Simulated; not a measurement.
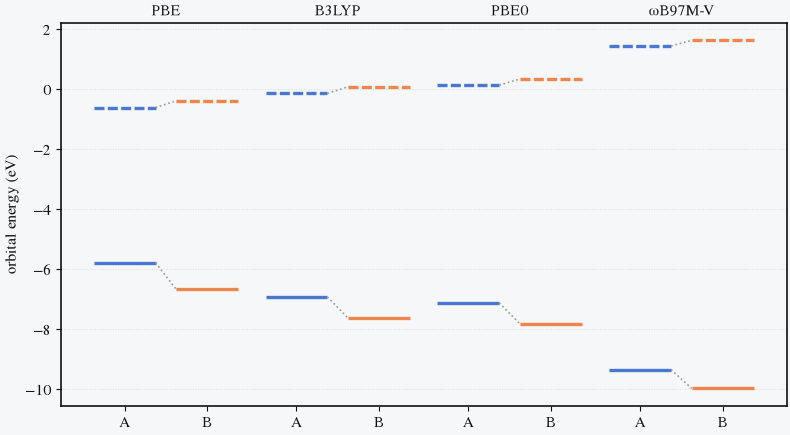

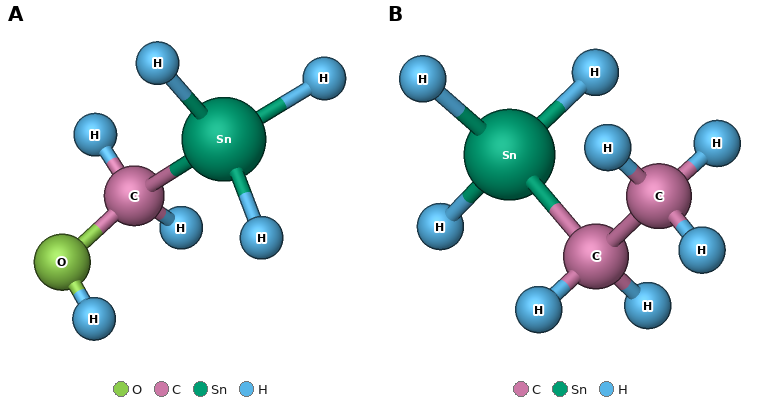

One change: A, CH₆OSn (SMILES O[CH2][SnH3]), becomes B, C₂H₈Sn (SMILES C[CH2][SnH3]). OH on C is replaced by CH₃. HOMO (solid) and LUMO (dashed) computed in def2-TZVPP at PBE0-D4/def2-TZVP geometries, both minima by their frequencies, gas phase. Empty levels above zero depend strongly on the basis.

> What does the change do to HOMO and LUMO?

PBE: the HOMO falls by 0.88 eV, the LUMO rises by 0.23 eV, and the separation goes from 5.17 to 6.28 eV. B3LYP: the HOMO falls by 0.70 eV, the LUMO rises by 0.22 eV, and the separation goes from 6.78 to 7.71 eV. PBE0: the HOMO falls by 0.69 eV, the LUMO rises by 0.21 eV, and the separation goes from 7.26 to 8.16 eV. ωB97M-V: the HOMO falls by 0.62 eV, the LUMO rises by 0.18 eV, and the separation goes from 10.79 to 11.60 eV.

> Do the functionals agree on the effect?

They agree on the direction for both levels; the HOMO shift lies between −0.88 and −0.62 eV and the LUMO shift between 0.18 and 0.23 eV, while the separations themselves differ by up to 5.6 eV between functionals.

Known limits of this run: core potentials past krypton; spin-orbit coupling is left out, and with Sn it can shift these values.
